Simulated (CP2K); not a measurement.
# How bonds meet in 60SiO₂–30CaO–10Al₂O₃ (mol %) glass

A 60SiO₂–30CaO–10Al₂O₃ (mol %) glass at 2.63 g/cm³. The cell comes from a melt at 4000 K, run with the pair potential of Pedone and co-workers (2006) and cooled to 300 K at 60 K/ps. After that cell and atoms were relaxed with PBE in CP2K.

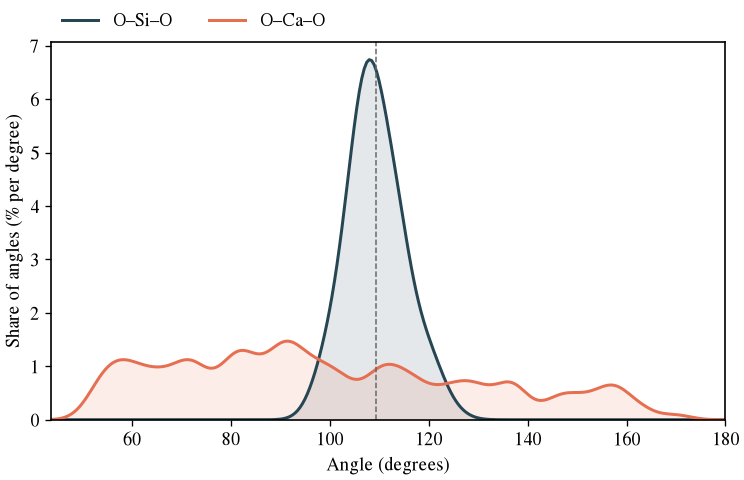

The O–Si–O angles average 109.4° with a standard deviation of 5.5°; every Si atom has four neighbours, and a regular tetrahedron has 109.5° (dashed). The O–Ca–O angles average 99.7° with a standard deviation of 30.6°; 3 of the 9 Ca atoms have five neighbours, 2 six, 2 seven and 2 eight, counted to 3.3 Å. The curves are smoothed by 3°.

Unless a measurement is named, the values are calculated.

Run time: 10 min on 8 MPI ranks of Intel Xeon at 2.70GHz, shared host (CP2K, relaxation, PBE, Ca3Al2Si6O18, 87 atoms, k-mesh 1×1×1, basis DZVP-MOLOPT-SR-GTH).
